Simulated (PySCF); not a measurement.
## Electronic structure of C5H10F2OSi in real space

The calculation's input:

```
{"job": {"kind": "nmr", "xc": "PBE0", "basis": "pcSseg-1"}, "charge": 0, "multiplicity": 1}
C      2.292999    -0.689088     0.728244
C      1.026563    -0.327472    -0.016587
C      0.644106     1.145842     0.139297
Si    -1.052724     1.505844    -0.609693
C     -2.023644    -0.017739    -0.001770
F     -3.237815    -0.190801    -0.631752
C     -1.176862    -1.269385    -0.186807
F     -0.962844    -1.452480    -1.533616
O      0.015374    -1.206045     0.491629
H      2.165629    -0.509312     1.806712
H      2.533427    -1.751806     0.580649
H      3.136550    -0.082293     0.369187
H      1.162610    -0.552434    -1.088691
H      0.620566     1.404399     1.212486
H      1.418380     1.778874    -0.324321
H     -1.015028     1.558461    -2.098573
H     -1.655488     2.764805    -0.080726
H     -2.200003     0.082688     1.085108
H     -1.714087    -2.160044     0.181842
```

Command:

```sh
OMP_NUM_THREADS=1 python probes_run.py task.json out
```

Geometry: PBE0-D3(BJ)/def2-SVP.

These are results of PBE0/pcSseg-1, SCF density, gas phase, non-relativistic (PySCF), not measurements.

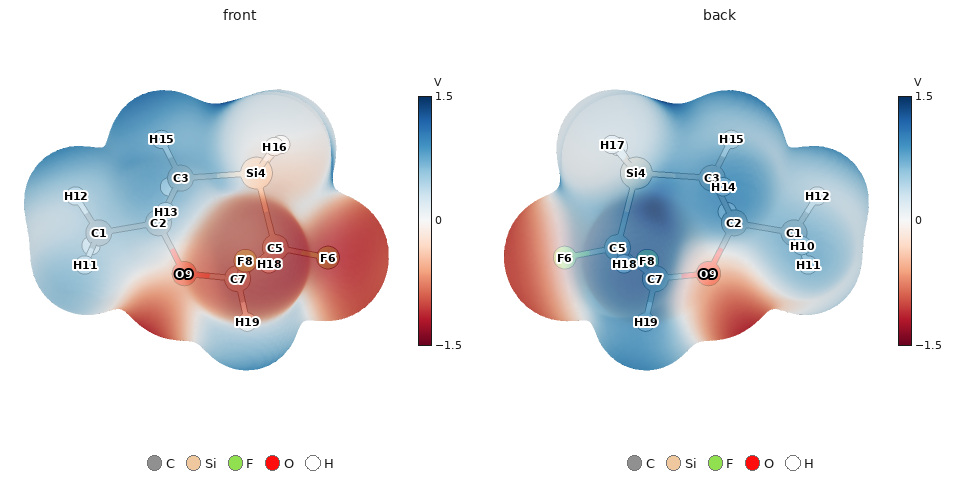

Figure 1. The molecular electrostatic potential painted on the density surface at 0.002 e/bohr³, seen from the front and from behind; red is negative and blue positive.

**Describe the electrostatic potential map.**

The most negative region (about −1.1 V) lies over F6, F8 and O9, the most positive (about +1.3 V) over Si4.

**How polar is the molecule by this calculation?**

Its dipole moment is 2.80 D.

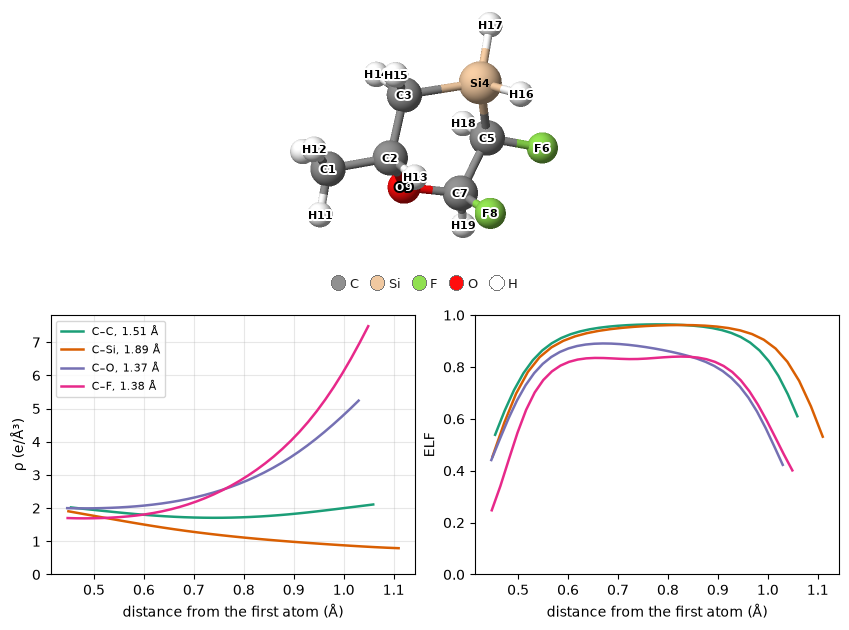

Figure 2. Total electron density and electron localisation function along straight lines between neighbouring atoms. The curves leave out the atomic cores. The structure is drawn too.

**What can be read from the curves?**

C–C (1.51 Å): the density is about 1.7 e/Å³ at the midpoint; the ELF peaks at about 0.95 between the atoms (a shared electron pair).
C–Si (1.89 Å): ρ is about 0.93 e/Å³ halfway; the ELF peaks at about 0.95 between the atoms (a covalent bond).
C–O (1.37 Å): the density is about 2.3 e/Å³ at the midpoint, with its minimum of 2 e/Å³ about 0.5 Å from C; the ELF peaks at about 0.90 between the atoms; a shared but strongly polarised pair.
C–F (1.38 Å): ρ at the midpoint is about 2.1 e/Å³, with its minimum of 1.7 e/Å³ about 0.5 Å from C; the ELF peaks at about 0.85 between the atoms (a polar covalent bond).

The PBE0/pcSseg-1 NMR shielding run behind this (19 atoms in its input) took 48 s (wall time) on one thread of Arm Neoverse V1, with a peak memory of 0.98 GiB. The host was shared, so the time is rough.
